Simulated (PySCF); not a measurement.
## Frequency calculation, with input and output: Si$_{2}$H$_{5}$ClO

System: Si$_{2}$H$_{5}$ClO.
Method: RKS PBE0-D4/def2-TZVP, density fitting (PySCF 2.14.0).

The geometry comes from this level: PBE0-D4/def2-TZVP.

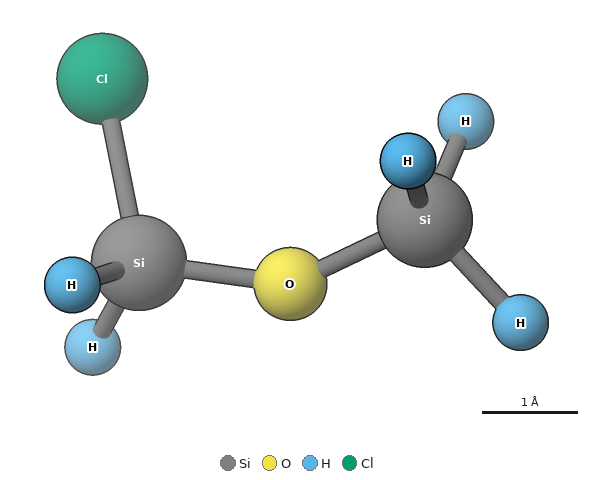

Fig. 1: The structure as given in the input (ball-and-stick view, seen at a tilt). Bond lengths as drawn: Cl–Si 2.05 Å, H–Si 1.48 to 1.49 Å and O–Si 1.62 to 1.64 Å.

Input file:
```python
import json, numpy as np
from pyscf import gto, scf, dft, mp, cc
EV, BOHR = 27.211386245988, 0.529177210903
mol = gto.M(atom="""
Si -0.722675 0.647644 0.151796
O -0.546287 -0.958560 0.043955
Si 0.156714 -2.291013 0.700959
H -1.050083 1.182519 -1.184721
H -1.751606 0.987266 1.158252
Cl 1.034616 1.512592 0.767624
H -0.056808 -2.305001 2.170739
H 1.611229 -2.289470 0.410378
H -0.482190 -3.479267 0.088199
""", basis="def2-tzvp", charge=0, spin=0, max_memory=8670, verbose=0)
def mean_field(mol, dm=None):
    mf = dft.RKS(mol, xc="pbe0").density_fit()
    mf.conv_tol = 1e-9; mf.grids.level = 4
    mf.kernel(dm0=dm)
    if not mf.converged: mf = mf.newton().run(mf.mo_coeff, mf.mo_occ)
    assert mf.converged
    return mf
def d4(mol):
    from pyscf.dispersion.dftd4 import DFTD4Dispersion
    real = gto.M(atom=[(mol.atom_pure_symbol(i), mol.atom_coord(i)) for i in range(9)], unit='B', charge=mol.charge, spin=None, basis='def2-svp', verbose=0)
    r = DFTD4Dispersion(real, xc="pbe0", atm=True).get_dispersion(grad=True); return r["energy"], r["gradient"]
def energy_and_gradient(mol, dm=None):
    mf = mean_field(mol, dm); e, g = d4(mol)
    return mf, (mf.e_tot + e) * EV, (mf.nuc_grad_method().kernel()[:9] + g) * EV / BOHR
out = {}
from pyscf.hessian import thermo
mf = mean_field(mol); n = mol.natm; h = mf.Hessian().kernel(); x0 = mol.atom_coords()
for i in range(n):
    for a in range(3):
        g = []
        for s in (1, -1):
            x = x0.copy(); x[i, a] += s * 0.005; g.append(d4(mol.set_geom_(x, unit='B', inplace=False))[1])
        h[i, :, a, :] += (g[0] - g[1]) / 0.01
for i in range(n): h[i, i] -= h[i].sum(0)  # translational sum rule: the analytic Hessian lacks the grid's response
w = thermo.harmonic_analysis(mol, h, imaginary_freq=False)['freq_wavenumber']; r = w[w > 0] * 1.239842e-4; T = [298.15, 498.15, 698.15, 898.15]
print("Vibrations: " + " ".join(f"{a:.2f}" for a in w) + f" cm⁻¹, zero-point energy {r.sum() / 2:.6f} eV")
A = [r.sum() / 2 + 8.617333e-5 * t * np.log(1 - np.exp(-r / 8.617333e-5 / t)).sum() for t in T]
out.update(energy=(mf.e_tot + d4(mol)[0]) * EV, converged=True, hessian=(h.transpose(0, 2, 1, 3).reshape(3 * n, -1) * EV / BOHR**2).round(5).tolist(), temperatures=T, free_energy=A)
out['s2'] = mf.spin_square()[0]; out['nelec'] = mol.nelec
print(f"Total energy {out['energy']:.6f} eV, <S^2> {out['s2']:.4f}")
json.dump(out, open("out.json", "w"), default=float)
```

Command:
```bash
OMP_NUM_THREADS=4 python run.py
```

What the program printed:
```
Vibrations: 24.91 44.34 71.35 271.74 533.49 619.35 637.34 721.19 730.17 746.31 894.88 953.69 954.93 962.04 991.20 1132.74 2229.39 2241.30 2249.38 2255.70 2271.37 cm⁻¹, zero-point energy 1.335111 eV
Total energy -30398.916728 eV, <S^2> 0.0000
```

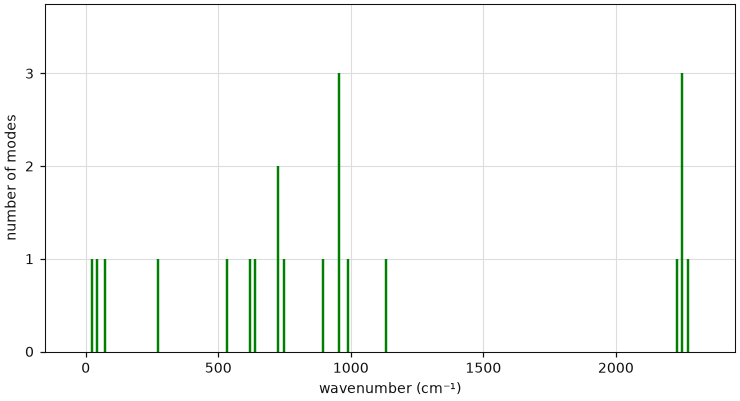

Fig. 2: Harmonic vibrational wavenumbers from the force constants; neighbouring modes closer than 10 cm⁻¹ are counted in one stick. 21 modes from 25 to 2271 cm⁻¹, none imaginary.

Summary:

| quantity | value |
| --- | --- |
| outcome | converged |
| total energy | −30398.9167 eV |
| hardware | 4 threads of Intel Xeon @ 2.50GHz, 180 GiB of memory available, shared host |
| wall time | 7.3 min (CPU time 22 min) |
| peak memory | 2.3 GiB |
